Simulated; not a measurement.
## Molecular dynamics, with input and output: SiN2H4 (part 1 of 3)

- system: SiN2H4
- method: UKS PBE0-D4/def2-SVP

It belongs to a series of runs on one base structure; here: dynamics from the start. Figures and captions count atoms from 1; the log counts them from 0 in places.

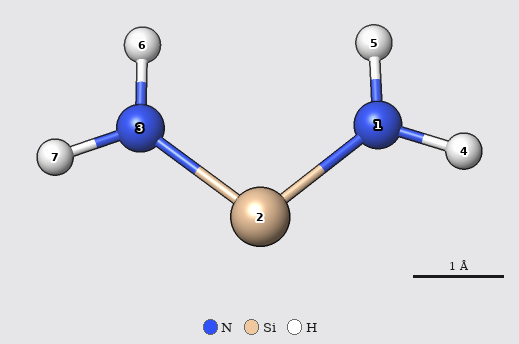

Figure 1. The structure as given in the input (ball-and-stick view, seen at a tilt; atoms are numbered from 1 in the order of the input).

**Input**
```yaml
crystal:
  periodic: [false, false, false]
  atoms:
    - { symbol: "N", position_ang: [-1.225907, 0.319298, -0.356332] }
    - { symbol: Si, position_ang: [-0.181655, -1.055807, -0.431291] }
    - { symbol: "N", position_ang: [1.232237, -0.402089, 0.317302] }
    - { symbol: H, position_ang: [-2.166178, 0.271012, -0.730541] }
    - { symbol: H, position_ang: [-1.030228, 1.234015, 0.040423] }
    - { symbol: H, position_ang: [1.373236, 0.53889, 0.673716] }
    - { symbol: H, position_ang: [2.059794, -0.97332, 0.441023] }
magnetization:
  spin_polarized: true
basis:
  gaussian: { orbitals: def2-SVP }
hamiltonian:
  xc: pbe0
  dispersion: d4
md:
  timestep: 1.0
  n_steps: 150
  ensemble: nve
  temperature: 300.0
  initial_velocities: maxwell_boltzmann
  seed: 187777
```

Command:
```bash
dft run input.yaml --threads 1 --pin off --max-ram 2048MiB --backend cpu --events-out ev --progress --plain --runs-dir out
```

**Log**
```
Engine: dft, aarch64-unknown-linux-gnu
Functional definition: PBE0
  parameter a = 0.25
  parameter kappa = 0.804
  parameter beta = 0.06672455060314922
  exchange = (1 - a)*pbe_x(kappa = kappa, mu = beta*pi^2/3) + a*exact_x
  correlation = pbe_c(beta = beta)
711 factors; integrals over basis functions are off by at most 3.8e-4 eV
mean field evaluation 1: about -10902.5724 eV, gradient 4.8e1 eV
mean field evaluation 2: about -10890.1893 eV, gradient 6.8e1 eV
mean field evaluation 4: about -10911.8877 eV, gradient 1.3e0 eV
mean field evaluation 8: about -10911.9090 eV, gradient 6.8e-3 eV
mean field -10911.90895822 eV, -401.0052578570 hartree, gradient 3.5e-5 eV, S^2 0.000000; 0 other end points of the search recorded, 0 dependent functions left out
the calculation of the forces begins
reference -10911.90898238 eV, -401.0052587447 hartree; 16, 16 occupied and 50, 50 virtual orbitals, 711 factors
md step     0: t =     0.00 fs  T =   300.0 K  F+E_penalty+E_count = -10912.00272711 eV  E_kin = 0.193890 eV  conserved = -10911.80883711 eV  (26 SCF iters)
these checks for a lower state are left out or cut short: starts, cluster_reference, orbital_swaps, neighbouring_geometries, increment
711 factors; integrals over basis functions are off by at most 4.1e-4 eV
mean field evaluation 16: about -10911.8870 eV, gradient 4.2e-2 eV
mean field -10911.88701348 eV, -401.0044514026 hartree, gradient 2.8e-5 eV, S^2 0.000000; 0 other end points of the search recorded, 0 dependent functions left out
the calculation of the forces begins
reference -10911.88703766 eV, -401.0044522913 hartree; 16, 16 occupied and 50, 50 virtual orbitals, 711 factors
md step     1: t =     1.00 fs  T =   269.4 K  F+E_penalty+E_count = -10911.98077226 eV  E_kin = 0.174145 eV  conserved = -10911.80662697 eV  (29 SCF iters, 3 dispersion substeps)
[... from here on the SCF iterations and repeated set-up lines of each step are left out, up to the last step ...]
md step     2: t =     2.00 fs  T =   220.7 K  F+E_penalty+E_count = -10911.94628344 eV  E_kin = 0.142653 eV  conserved = -10911.80363011 eV  (29 SCF iters, 3 dispersion substeps)
md step     3: t =     3.00 fs  T =   213.2 K  F+E_penalty+E_count = -10911.94226142 eV  E_kin = 0.137770 eV  conserved = -10911.80449136 eV  (29 SCF iters, 3 dispersion substeps)
md step     4: t =     4.00 fs  T =   231.7 K  F+E_penalty+E_count = -10911.95713508 eV  E_kin = 0.149728 eV  conserved = -10911.80740693 eV  (28 SCF iters, 3 dispersion substeps)
md step     5: t =     5.00 fs  T =   217.9 K  F+E_penalty+E_count = -10911.94868416 eV  E_kin = 0.140832 eV  conserved = -10911.80785223 eV  (28 SCF iters, 3 dispersion substeps)
md step     6: t =     6.00 fs  T =   164.3 K  F+E_penalty+E_count = -10911.91096907 eV  E_kin = 0.106214 eV  conserved = -10911.80475532 eV  (28 SCF iters, 3 dispersion substeps)
md step     7: t =     7.00 fs  T =   131.9 K  F+E_penalty+E_count = -10911.88819082 eV  E_kin = 0.085231 eV  conserved = -10911.80296015 eV  (28 SCF iters, 3 dispersion substeps)
md step     8: t =     8.00 fs  T =   152.3 K  F+E_penalty+E_count = -10911.90443798 eV  E_kin = 0.098453 eV  conserved = -10911.80598508 eV  (29 SCF iters, 3 dispersion substeps)
md step     9: t =     9.00 fs  T =   169.9 K  F+E_penalty+E_count = -10911.91814605 eV  E_kin = 0.109782 eV  conserved = -10911.80836368 eV  (29 SCF iters, 3 dispersion substeps)
md step    10: t =    10.00 fs  T =   138.9 K  F+E_penalty+E_count = -10911.89590379 eV  E_kin = 0.089775 eV  conserved = -10911.80612913 eV  (29 SCF iters, 3 dispersion substeps)
md step    11: t =    11.00 fs  T =   100.9 K  F+E_penalty+E_count = -10911.86862909 eV  E_kin = 0.065207 eV  conserved = -10911.80342166 eV  (29 SCF iters, 3 dispersion substeps)
md step    12: t =    12.00 fs  T =   108.9 K  F+E_penalty+E_count = -10911.87493387 eV  E_kin = 0.070379 eV  conserved = -10911.80455467 eV  (29 SCF iters, 3 dispersion substeps)
md step    13: t =    13.00 fs  T =   142.3 K  F+E_penalty+E_count = -10911.89931631 eV  E_kin = 0.091960 eV  conserved = -10911.80735618 eV  (28 SCF iters, 3 dispersion substeps)
md step    14: t =    14.00 fs  T =   144.2 K  F+E_penalty+E_count = -10911.90089019 eV  E_kin = 0.093197 eV  conserved = -10911.80769365 eV  (28 SCF iters, 3 dispersion substeps)
md step    15: t =    15.00 fs  T =   109.1 K  F+E_penalty+E_count = -10911.87530405 eV  E_kin = 0.070540 eV  conserved = -10911.80476414 eV  (29 SCF iters, 3 dispersion substeps)
md step    16: t =    16.00 fs  T =    94.7 K  F+E_penalty+E_count = -10911.86441899 eV  E_kin = 0.061198 eV  conserved = -10911.80322148 eV  (28 SCF iters, 3 dispersion substeps)
md step    17: t =    17.00 fs  T =   127.6 K  F+E_penalty+E_count = -10911.88870658 eV  E_kin = 0.082463 eV  conserved = -10911.80624374 eV  (28 SCF iters, 3 dispersion substeps)
md step    18: t =    18.00 fs  T =   152.1 K  F+E_penalty+E_count = -10911.90666512 eV  E_kin = 0.098315 eV  conserved = -10911.80835050 eV  (28 SCF iters, 3 dispersion substeps)
md step    19: t =    19.00 fs  T =   128.3 K  F+E_penalty+E_count = -10911.88887210 eV  E_kin = 0.082940 eV  conserved = -10911.80593199 eV  (28 SCF iters, 3 dispersion substeps)
md step    20: t =    20.00 fs  T =   100.0 K  F+E_penalty+E_count = -10911.86826132 eV  E_kin = 0.064623 eV  conserved = -10911.80363865 eV  (28 SCF iters, 3 dispersion substeps)
md step    21: t =    21.00 fs  T =   111.7 K  F+E_penalty+E_count = -10911.87736906 eV  E_kin = 0.072214 eV  conserved = -10911.80515497 eV  (29 SCF iters, 3 dispersion substeps)
md step    22: t =    22.00 fs  T =   136.1 K  F+E_penalty+E_count = -10911.89556241 eV  E_kin = 0.087981 eV  conserved = -10911.80758111 eV  (28 SCF iters, 3 dispersion substeps)
md step    23: t =    23.00 fs  T =   123.7 K  F+E_penalty+E_count = -10911.88741619 eV  E_kin = 0.079947 eV  conserved = -10911.80746949 eV  (29 SCF iters, 3 dispersion substeps)
md step    24: t =    24.00 fs  T =    78.6 K  F+E_penalty+E_count = -10911.85547734 eV  E_kin = 0.050783 eV  conserved = -10911.80469477 eV  (28 SCF iters, 3 dispersion substeps)
md step    25: t =    25.00 fs  T =    56.3 K  F+E_penalty+E_count = -10911.83993658 eV  E_kin = 0.036399 eV  conserved = -10911.80353759 eV  (29 SCF iters, 3 dispersion substeps)
md step    26: t =    26.00 fs  T =    77.0 K  F+E_penalty+E_count = -10911.85615602 eV  E_kin = 0.049789 eV  conserved = -10911.80636676 eV  (28 SCF iters, 3 dispersion substeps)
md step    27: t =    27.00 fs  T =    88.8 K  F+E_penalty+E_count = -10911.86524627 eV  E_kin = 0.057387 eV  conserved = -10911.80785938 eV  (29 SCF iters, 3 dispersion substeps)
md step    28: t =    28.00 fs  T =    63.6 K  F+E_penalty+E_count = -10911.84635502 eV  E_kin = 0.041097 eV  conserved = -10911.80525795 eV  (29 SCF iters, 3 dispersion substeps)
md step    29: t =    29.00 fs  T =    47.9 K  F+E_penalty+E_count = -10911.83452369 eV  E_kin = 0.030939 eV  conserved = -10911.80358434 eV  (28 SCF iters, 3 dispersion substeps)
md step    30: t =    30.00 fs  T =    75.3 K  F+E_penalty+E_count = -10911.85392392 eV  E_kin = 0.048690 eV  conserved = -10911.80523361 eV  (29 SCF iters, 3 dispersion substeps)
md step    31: t =    31.00 fs  T =   115.9 K  F+E_penalty+E_count = -10911.88192861 eV  E_kin = 0.074906 eV  conserved = -10911.80702243 eV  (28 SCF iters, 3 dispersion substeps)
md step    32: t =    32.00 fs  T =   130.9 K  F+E_penalty+E_count = -10911.89138912 eV  E_kin = 0.084582 eV  conserved = -10911.80680729 eV  (29 SCF iters, 3 dispersion substeps)
md step    33: t =    33.00 fs  T =   125.2 K  F+E_penalty+E_count = -10911.88573411 eV  E_kin = 0.080925 eV  conserved = -10911.80480925 eV  (28 SCF iters, 3 dispersion substeps)
md step    34: t =    34.00 fs  T =   138.1 K  F+E_penalty+E_count = -10911.89349275 eV  E_kin = 0.089254 eV  conserved = -10911.80423893 eV  (29 SCF iters, 3 dispersion substeps)
md step    35: t =    35.00 fs  T =   177.0 K  F+E_penalty+E_count = -10911.92118420 eV  E_kin = 0.114410 eV  conserved = -10911.80677445 eV  (28 SCF iters, 3 dispersion substeps)
md step    36: t =    36.00 fs  T =   195.8 K  F+E_penalty+E_count = -10911.93426415 eV  E_kin = 0.126533 eV  conserved = -10911.80773138 eV  (29 SCF iters, 3 dispersion substeps)
md step    37: t =    37.00 fs  T =   177.9 K  F+E_penalty+E_count = -10911.92024079 eV  E_kin = 0.114963 eV  conserved = -10911.80527781 eV  (29 SCF iters, 3 dispersion substeps)
md step    38: t =    38.00 fs  T =   167.2 K  F+E_penalty+E_count = -10911.91238492 eV  E_kin = 0.108069 eV  conserved = -10911.80431548 eV  (28 SCF iters, 3 dispersion substeps)
md step    39: t =    39.00 fs  T =   185.4 K  F+E_penalty+E_count = -10911.92563125 eV  E_kin = 0.119801 eV  conserved = -10911.80583022 eV  (28 SCF iters, 3 dispersion substeps)
md step    40: t =    40.00 fs  T =   204.7 K  F+E_penalty+E_count = -10911.93920083 eV  E_kin = 0.132329 eV  conserved = -10911.80687230 eV  (29 SCF iters, 3 dispersion substeps)
md step    41: t =    41.00 fs  T =   201.3 K  F+E_penalty+E_count = -10911.93652250 eV  E_kin = 0.130125 eV  conserved = -10911.80639785 eV  (28 SCF iters, 3 dispersion substeps)
md step    42: t =    42.00 fs  T =   185.3 K  F+E_penalty+E_count = -10911.92459870 eV  E_kin = 0.119751 eV  conserved = -10911.80484799 eV  (28 SCF iters, 3 dispersion substeps)
md step    43: t =    43.00 fs  T =   186.1 K  F+E_penalty+E_count = -10911.92502771 eV  E_kin = 0.120282 eV  conserved = -10911.80474547 eV  (29 SCF iters, 3 dispersion substeps)
md step    44: t =    44.00 fs  T =   202.3 K  F+E_penalty+E_count = -10911.93768771 eV  E_kin = 0.130729 eV  conserved = -10911.80695906 eV  (29 SCF iters, 3 dispersion substeps)
md step    45: t =    45.00 fs  T =   195.0 K  F+E_penalty+E_count = -10911.93317551 eV  E_kin = 0.126001 eV  conserved = -10911.80717418 eV  (28 SCF iters, 3 dispersion substeps)
md step    46: t =    46.00 fs  T =   162.9 K  F+E_penalty+E_count = -10911.91000866 eV  E_kin = 0.105257 eV  conserved = -10911.80475200 eV  (29 SCF iters, 3 dispersion substeps)
md step    47: t =    47.00 fs  T =   149.7 K  F+E_penalty+E_count = -10911.90126128 eV  E_kin = 0.096740 eV  conserved = -10911.80452176 eV  (29 SCF iters, 3 dispersion substeps)
md step    48: t =    48.00 fs  T =   163.8 K  F+E_penalty+E_count = -10911.91188981 eV  E_kin = 0.105875 eV  conserved = -10911.80601517 eV  (29 SCF iters, 3 dispersion substeps)
md step    49: t =    49.00 fs  T =   176.5 K  F+E_penalty+E_count = -10911.92055263 eV  E_kin = 0.114085 eV  conserved = -10911.80646773 eV  (28 SCF iters, 3 dispersion substeps)
md step    50: t =    50.00 fs  T =   174.5 K  F+E_penalty+E_count = -10911.91858994 eV  E_kin = 0.112779 eV  conserved = -10911.80581140 eV  (29 SCF iters, 3 dispersion substeps)
md step    51: t =    51.00 fs  T =   171.5 K  F+E_penalty+E_count = -10911.91559274 eV  E_kin = 0.110857 eV  conserved = -10911.80473592 eV  (29 SCF iters, 3 dispersion substeps)
md step    52: t =    52.00 fs  T =   188.0 K  F+E_penalty+E_count = -10911.92658460 eV  E_kin = 0.121519 eV  conserved = -10911.80506582 eV  (28 SCF iters, 3 dispersion substeps)
md step    53: t =    53.00 fs  T =   214.4 K  F+E_penalty+E_count = -10911.94561521 eV  E_kin = 0.138565 eV  conserved = -10911.80705003 eV  (28 SCF iters, 3 dispersion substeps)
md step    54: t =    54.00 fs  T =   215.7 K  F+E_penalty+E_count = -10911.94637148 eV  E_kin = 0.139410 eV  conserved = -10911.80696187 eV  (28 SCF iters, 3 dispersion substeps)
md step    55: t =    55.00 fs  T =   195.5 K  F+E_penalty+E_count = -10911.93126253 eV  E_kin = 0.126378 eV  conserved = -10911.80488440 eV  (29 SCF iters, 3 dispersion substeps)
md step    56: t =    56.00 fs  T =   189.9 K  F+E_penalty+E_count = -10911.92798630 eV  E_kin = 0.122750 eV  conserved = -10911.80523623 eV  (29 SCF iters, 3 dispersion substeps)
md step    57: t =    57.00 fs  T =   195.6 K  F+E_penalty+E_count = -10911.93306357 eV  E_kin = 0.126446 eV  conserved = -10911.80661786 eV  (28 SCF iters, 3 dispersion substeps)
md step    58: t =    58.00 fs  T =   185.8 K  F+E_penalty+E_count = -10911.92656360 eV  E_kin = 0.120052 eV  conserved = -10911.80651164 eV  (28 SCF iters, 3 dispersion substeps)
md step    59: t =    59.00 fs  T =   159.1 K  F+E_penalty+E_count = -10911.90836838 eV  E_kin = 0.102816 eV  conserved = -10911.80555246 eV  (28 SCF iters, 3 dispersion substeps)
md step    60: t =    60.00 fs  T =   136.7 K  F+E_penalty+E_count = -10911.89308041 eV  E_kin = 0.088365 eV  conserved = -10911.80471572 eV  (29 SCF iters, 3 dispersion substeps)
md step    61: t =    61.00 fs  T =   135.2 K  F+E_penalty+E_count = -10911.89273981 eV  E_kin = 0.087380 eV  conserved = -10911.80535952 eV  (29 SCF iters, 3 dispersion substeps)
md step    62: t =    62.00 fs  T =   139.8 K  F+E_penalty+E_count = -10911.89738100 eV  E_kin = 0.090369 eV  conserved = -10911.80701216 eV  (29 SCF iters, 3 dispersion substeps)
md step    63: t =    63.00 fs  T =   122.9 K  F+E_penalty+E_count = -10911.88564574 eV  E_kin = 0.079404 eV  conserved = -10911.80624170 eV  (28 SCF iters, 3 dispersion substeps)
md step    64: t =    64.00 fs  T =   100.2 K  F+E_penalty+E_count = -10911.86910968 eV  E_kin = 0.064758 eV  conserved = -10911.80435159 eV  (28 SCF iters, 3 dispersion substeps)
md step    65: t =    65.00 fs  T =   103.4 K  F+E_penalty+E_count = -10911.87237182 eV  E_kin = 0.066853 eV  conserved = -10911.80551914 eV  (28 SCF iters, 3 dispersion substeps)
md step    66: t =    66.00 fs  T =   114.3 K  F+E_penalty+E_count = -10911.88066642 eV  E_kin = 0.073883 eV  conserved = -10911.80678378 eV  (28 SCF iters, 3 dispersion substeps)
md step    67: t =    67.00 fs  T =   107.0 K  F+E_penalty+E_count = -10911.87512963 eV  E_kin = 0.069137 eV  conserved = -10911.80599284 eV  (28 SCF iters, 3 dispersion substeps)
md step    68: t =    68.00 fs  T =    93.5 K  F+E_penalty+E_count = -10911.86533078 eV  E_kin = 0.060450 eV  conserved = -10911.80488050 eV  (28 SCF iters, 3 dispersion substeps)
md step    69: t =    69.00 fs  T =    97.6 K  F+E_penalty+E_count = -10911.86784808 eV  E_kin = 0.063105 eV  conserved = -10911.80474347 eV  (28 SCF iters, 3 dispersion substeps)
md step    70: t =    70.00 fs  T =   121.3 K  F+E_penalty+E_count = -10911.88440578 eV  E_kin = 0.078415 eV  conserved = -10911.80599035 eV  (28 SCF iters, 3 dispersion substeps)
md step    71: t =    71.00 fs  T =   138.6 K  F+E_penalty+E_count = -10911.89672524 eV  E_kin = 0.089602 eV  conserved = -10911.80712338 eV  (28 SCF iters, 3 dispersion substeps)
md step    72: t =    72.00 fs  T =   132.1 K  F+E_penalty+E_count = -10911.89099948 eV  E_kin = 0.085346 eV  conserved = -10911.80565373 eV  (28 SCF iters, 3 dispersion substeps)
md step    73: t =    73.00 fs  T =   130.2 K  F+E_penalty+E_count = -10911.88849513 eV  E_kin = 0.084132 eV  conserved = -10911.80436297 eV  (29 SCF iters, 3 dispersion substeps)
md step    74: t =    74.00 fs  T =   154.4 K  F+E_penalty+E_count = -10911.90606457 eV  E_kin = 0.099786 eV  conserved = -10911.80627819 eV  (28 SCF iters, 3 dispersion substeps)
md step    75: t =    75.00 fs  T =   172.3 K  F+E_penalty+E_count = -10911.91855467 eV  E_kin = 0.111348 eV  conserved = -10911.80720716 eV  (28 SCF iters, 3 dispersion substeps)
md step    76: t =    76.00 fs  T =   162.7 K  F+E_penalty+E_count = -10911.91108680 eV  E_kin = 0.105180 eV  conserved = -10911.80590705 eV  (29 SCF iters, 3 dispersion substeps)
md step    77: t =    77.00 fs  T =   148.1 K  F+E_penalty+E_count = -10911.90052949 eV  E_kin = 0.095724 eV  conserved = -10911.80480581 eV  (28 SCF iters, 3 dispersion substeps)
md step    78: t =    78.00 fs  T =   151.6 K  F+E_penalty+E_count = -10911.90307511 eV  E_kin = 0.097982 eV  conserved = -10911.80509299 eV  (27 SCF iters, 3 dispersion substeps)
md step    79: t =    79.00 fs  T =   166.2 K  F+E_penalty+E_count = -10911.91395996 eV  E_kin = 0.107431 eV  conserved = -10911.80652908 eV  (28 SCF iters, 3 dispersion substeps)
md step    80: t =    80.00 fs  T =   162.6 K  F+E_penalty+E_count = -10911.91226170 eV  E_kin = 0.105071 eV  conserved = -10911.80719075 eV  (29 SCF iters, 3 dispersion substeps)
md step    81: t =    81.00 fs  T =   133.3 K  F+E_penalty+E_count = -10911.89128261 eV  E_kin = 0.086124 eV  conserved = -10911.80515848 eV  (28 SCF iters, 3 dispersion substeps)
md step    82: t =    82.00 fs  T =   118.4 K  F+E_penalty+E_count = -10911.88056625 eV  E_kin = 0.076554 eV  conserved = -10911.80401245 eV  (28 SCF iters, 3 dispersion substeps)
md step    83: t =    83.00 fs  T =   137.7 K  F+E_penalty+E_count = -10911.89529367 eV  E_kin = 0.088963 eV  conserved = -10911.80633037 eV  (29 SCF iters, 3 dispersion substeps)
md step    84: t =    84.00 fs  T =   150.8 K  F+E_penalty+E_count = -10911.90460130 eV  E_kin = 0.097443 eV  conserved = -10911.80715827 eV  (29 SCF iters, 3 dispersion substeps)
md step    85: t =    85.00 fs  T =   137.9 K  F+E_penalty+E_count = -10911.89458358 eV  E_kin = 0.089097 eV  conserved = -10911.80548624 eV  (28 SCF iters, 3 dispersion substeps)
```

Timing: the PBE0-D4/def2-SVP dynamics run behind this (7 atoms in its input) took 5.8 min of wall time on one thread of Arm Neoverse V2. The host was shared, so the time is rough. The program was a development build.
